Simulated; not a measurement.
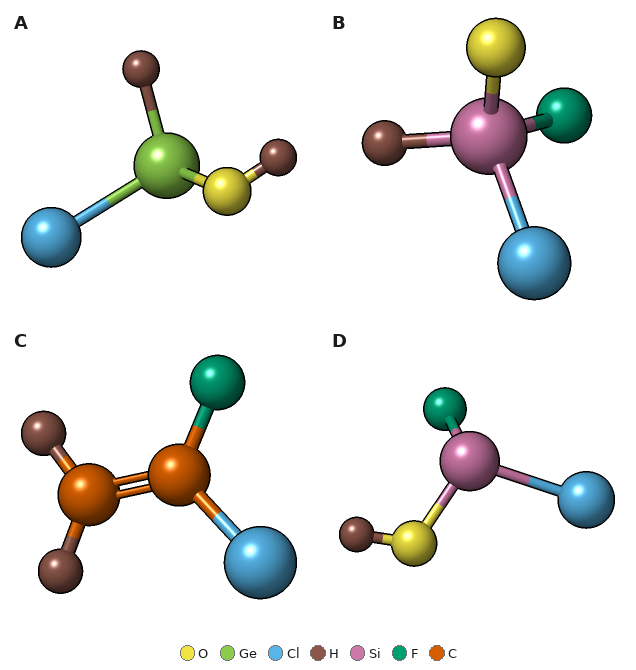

Simulated data, not a measurement (program: the program).

### Which panel belongs to which SMILES?
(1) C=C(F)Cl
(2) [OH][GeH][Cl]
(3) O[Si](F)Cl
(4) [O][Si@@H](F)Cl

A is (2), B is (4), C is (1), D is (3).

Run times: 4 timed runs behind this (inputs of 5 to 6 atoms) took 2.8 to 54 s of wall time each, on 2 to 4 threads (processor not recorded). The program was a development build.
